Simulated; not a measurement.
# Al₄CN₄O: single-point calculation

- system: Al₄CN₄O (slab, 10 atoms in the cell)
- method: DFT, PBE, dispersion d3bj, plane waves, PAW, PAW set soft_1

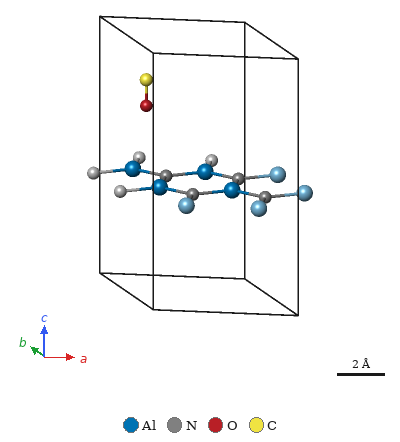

Figure 1. The input geometry (ball-and-stick view of the cell of the calculation, with the vacuum cut short, seen slightly off an axis; neighbours outside the cell are drawn fainter). Near neighbours in the crystal (not all of them lie inside the picture): Al has 3 N at 1.80 Å; N has 3 Al at 1.80 Å; O has 1 C at 1.15 Å; C has 1 O at 1.15 Å.

Input
```yaml
crystal:
  lattice:
    - [6.242170092, 0.0, 0.0]
    - [-3.121085046, 5.4058778744, 0.0]
    - [0.0, 0.0, 18.95]
  atoms:
    - { symbol: Al, position: [0.1666666667, 0.3333333333, 0.2110817942] }
    - { symbol: Al, position: [0.1666666667, 0.8333333333, 0.2110817942] }
    - { symbol: Al, position: [0.6666666667, 0.3333333333, 0.2110817942] }
    - { symbol: Al, position: [0.6666666667, 0.8333333333, 0.2110817942] }
    - { symbol: "N", position: [0.3333333333, 0.1666666667, 0.2110817942] }
    - { symbol: "N", position: [0.3333333333, 0.6666666667, 0.2110817942] }
    - { symbol: "N", position: [0.8333333333, 0.1666666667, 0.2110817942] }
    - { symbol: "N", position: [0.8333333333, 0.6666666667, 0.2110817942] }
    - { symbol: O, position: [0.1666666667, 0.5833333333, 0.3799472296] }
    - { symbol: C, position: [0.1666666667, 0.5833333333, 0.4406332454] }
basis:
  ecutwfc: 420
kpoints:
  mp_grid: { grid: [6, 6, 1] }
hamiltonian:
  xc: pbe
  pseudopotentials: { kind: paw, paw: { folder: soft_1 } }
  dispersion: d3bj
scf:
  occupations: { method: gaussian, width: 0.05 }
  mixing: { algorithm: broyden, beta: 1.5, ndim: 1, preconditioner: none }
  max_iter: 60
output:
  forces: true
  eigenvalues: true
efield:
  axis: 3
  dipole_correction: true
  ramp_width: 0.04
```

Run on 1 thread of Arm Neoverse N1, 98 GiB of memory available, shared host.

Command:
```bash
dft run input.yaml --threads 1 --pin off --max-ram 3072MiB --backend cpu --events-out ev --progress --plain --runs-dir out
```

What the program printed
```
Error: invalid value for `scf.mixing.beta`: must be finite and in (0, 1]; got 1.5
```

Outcome

| quantity | value |
| --- | --- |
| outcome | refused by the program |

What went wrong

The input was spoiled on purpose: mixing far too strong (`scf.mixing`). Undamped mixing lets the charge slosh. The program refused the input: “invalid value for `scf.mixing.beta`: must be finite and in (0, 1]; got 1.5”

The run behind this (10 atoms in its input) lasted 0.04 s of wall time on one thread of Arm Neoverse N1. The machine was shared, and the program was a development build.
